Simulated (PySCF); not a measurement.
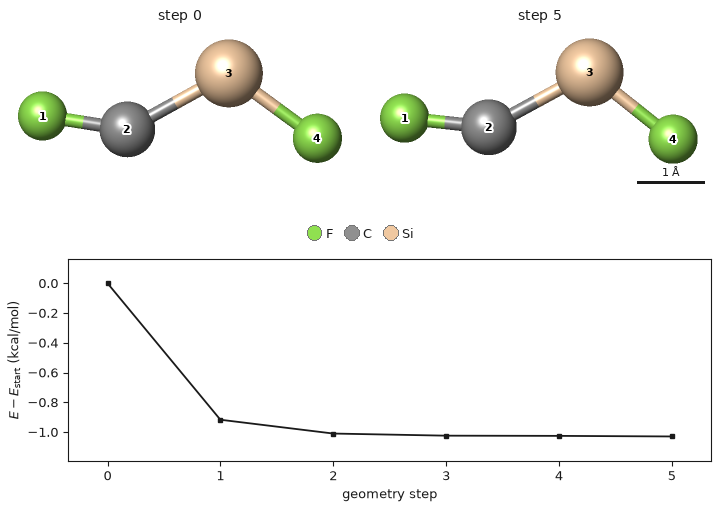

First and last geometry of a relaxation of SiCF$_{2}$, with the history of the run. Style: ball-and-stick. Shown face on.



Computed with RKS PBE0-D4/def2-TZVP, density fitting in PySCF 2.14.0. 

### Read the history and describe the run.

It converged. The largest move after the best rigid fit is that of F4, 0.066 Å. Largest moves by element: F 0.066 Å, C 0.039 Å, Si 0.018 Å. Some distances before and after: Si3–F4 1.645 → 1.603 Å, C2–Si3 1.747 → 1.729 Å, F1–C2 1.289 → 1.272 Å. Bond angles that change, for instance: F1–C2–Si3 142.2° → 145.2°, C2–Si3–F4 114.8° → 112.7°. Over 5 geometry steps the energy falls by 1.03 kcal/mol. The run took 54 s on 2 threads of Arm Neoverse V1 (shared host).
